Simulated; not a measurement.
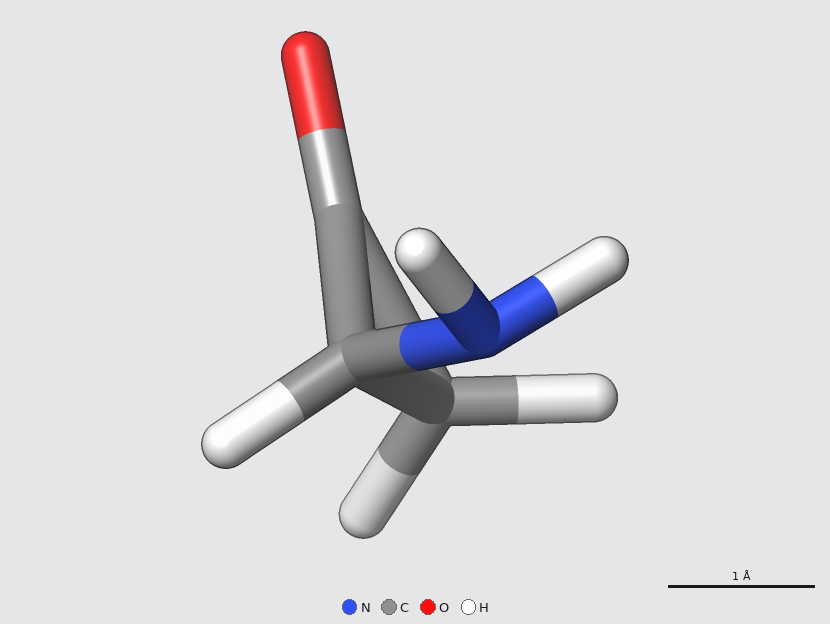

The picture shows the input geometry.

Input:

```yaml
crystal:
  periodic: [false, false, false]
  atoms:
    - {symbol: N, position_ang: [-1.528231, -0.041580, -0.119664]}
    - {symbol: C, position_ang: [-0.188344, -0.554068, -0.063332]}
    - {symbol: C, position_ang: [0.871494, 0.156303, 0.821300]}
    - {symbol: C, position_ang: [0.962349, 0.150996, -0.645363]}
    - {symbol: O, position_ang: [1.485626, 0.620601, -1.609622]}
    - {symbol: H, position_ang: [-1.520860, 0.971852, -0.112467]}
    - {symbol: H, position_ang: [-1.974217, -0.322321, -0.985816]}
    - {symbol: H, position_ang: [-0.141636, -1.638425, -0.003806]}
    - {symbol: H, position_ang: [0.608882, 1.094758, 1.304606]}
    - {symbol: H, position_ang: [1.508139, -0.489317, 1.417166]}
basis:
  gaussian: {orbitals: def2-SVP}
hamiltonian: {xc: {name: BLYP}, dispersion: d3bj}
md: {timestep: 1 fs, n_steps: 50, ensemble: nvt_nose_hoover, temperature: 500, initial_velocities: maxwell_boltzmann, seed: 922}
```

It was started with:

```sh
dft run in.yaml --threads 2 --pin off --events-out ev --progress --plain --max-ram 4352MiB
```

Output (its end):

```
mean field -6719.70852337 eV, -246.9447334518 hartree, gradient 2.1e-5 eV, S^2 0.000000; 1 other end points of the search recorded, 0 dependent functions left out
the calculation of the forces begins
reference -6719.70880059 eV, -246.9447436395 hartree; 19, 19 occupied and 76, 76 virtual orbitals, 1079 factors
md step    50: t =    50.00 fs  T =   235.8 K  F+E_penalty+E_count = -6720.08130588 eV  E_kin = 0.243868 eV  conserved = -6719.86860749 eV  (51 SCF iters, 3 dispersion substeps)
Total energy: -6720.08158310 eV, -246.9584431440 hartree
Atom 0 at    -1.625231    -0.106842    -0.037935 Å, force     1.071539     1.076957     1.604433 eV/Å
Atom 1 at    -0.254960    -0.568657    -0.092032 Å, force     0.902620    -0.745337    -0.052094 eV/Å
Atom 2 at     0.860943     0.205163     0.761150 Å, force     1.357958    -2.226262     1.396464 eV/Å
Atom 3 at     0.941616     0.193336    -0.684369 Å, force     0.503665    -0.184546    -0.774203 eV/Å
Atom 4 at     1.629954     0.608964    -1.598783 Å, force    -0.660022    -0.187685    -0.134807 eV/Å
Atom 5 at    -1.480411     0.874237     0.303589 Å, force    -0.941383    -0.460615    -0.403760 eV/Å
Atom 6 at    -2.013725    -0.058560    -0.959980 Å, force    -0.518815     0.153994    -1.177865 eV/Å
Atom 7 at    -0.157893    -1.708399    -0.077459 Å, force     0.089471     1.031708     0.046475 eV/Å
Atom 8 at     0.725419     1.182372     1.232643 Å, force    -0.435966     0.225411     0.375937 eV/Å
Atom 9 at     1.630580    -0.494409     1.336651 Å, force    -1.369068     1.316376    -0.880578 eV/Å
Dipole moment:    -0.214360     0.031954     0.241454 e Å
```

The calculation finished and met its thresholds.

Cost: the run behind this (10 atoms in its input) took 74 s of wall time on 2 threads of Arm Neoverse V1. The host was shared with other jobs. The program was a development build.
